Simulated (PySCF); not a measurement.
# Run report: BH3Cl (charge −1), single-point calculation

- system: BH3Cl, charge −1, SMILES [H][B-]([H])([H])Cl
- method: RPA/STO-6G, RHF (PySCF 2.14.0)

The geometry comes from this level: GFN2-xTB.

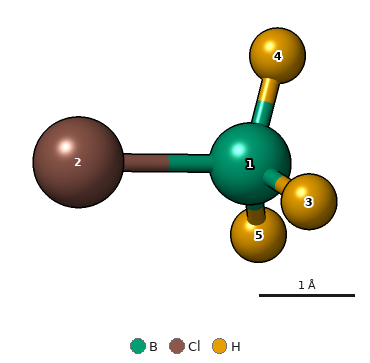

Fig. 1: The input geometry (ball-and-stick view, seen at a tilt; atoms are numbered from 1 in the order of the input). Bond lengths as drawn: B–Cl 1.87 Å and B–H 1.21 Å.

### Key numbers

- outcome: converged
- total energy: −484.392516 hartree
- SCF energy: −484.324335 hartree
- correlation energy: −0.068181 hartree
- basis functions: 17
- HOMO of the SCF reference: −2.18 eV
- LUMO of the SCF reference: 20.88 eV
- hardware: 1 thread of Arm Neoverse V1, 24 GiB of memory available, shared host
- wall time: 1 s
- peak memory: 0.12 GiB

### Remarks

The record of the run, not the program, notes: dipole of an ion depends on the origin.

### Input file (input.py)
```python
from pyscf import gto, scf
from pyscf.gw.rpa import RPA

molecule = gto.Mole()
molecule.atom = [
    ('B', (-0.001280, 0.001630, -0.167010)),
    ('Cl', (0.013600, -0.021140, 1.707330)),
    ('H', (1.152300, 0.011380, -0.522240)),
    ('H', (-0.586640, 1.005700, -0.497000)),
    ('H', (-0.577980, -0.997580, -0.521080)),
]
molecule.basis = 'sto-6g'
molecule.max_memory = 1860
molecule.verbose = 3
molecule.charge = -1
molecule.build()

hf = scf.RHF(molecule)
hf.conv_tol = 1e-10
hf.kernel()
if not hf.converged:
    hf = hf.newton().run(hf.mo_coeff, hf.mo_occ)

rpa = RPA(hf, frozen=6)
rpa.kernel()
e_exx = hf.e_tot
energy = e_exx + rpa.e_corr
print('E = %.10f Eh' % energy)
```

Launch command:
```bash
OMP_NUM_THREADS=1 python input.py
```

### What the program printed
```
converged SCF energy = -484.324334939008

WARN: Even tempered Gaussians are generated as DF auxbasis for  B Cl H

E(RPA) = -484.393010232405  E_corr = -0.0681808789679757  E_hf = -484.324829353437
E = -484.3925158180 Eh
```

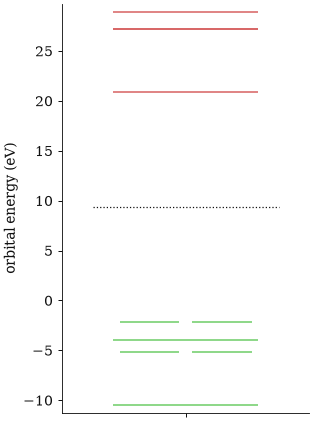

Fig. 2: Orbital energies near the frontier (SCF reference); the dotted line parts filled from empty levels, and levels within 0.02 eV of each other stand side by side. Highest filled −2.18 eV, lowest empty 20.88 eV, 23.06 eV apart.
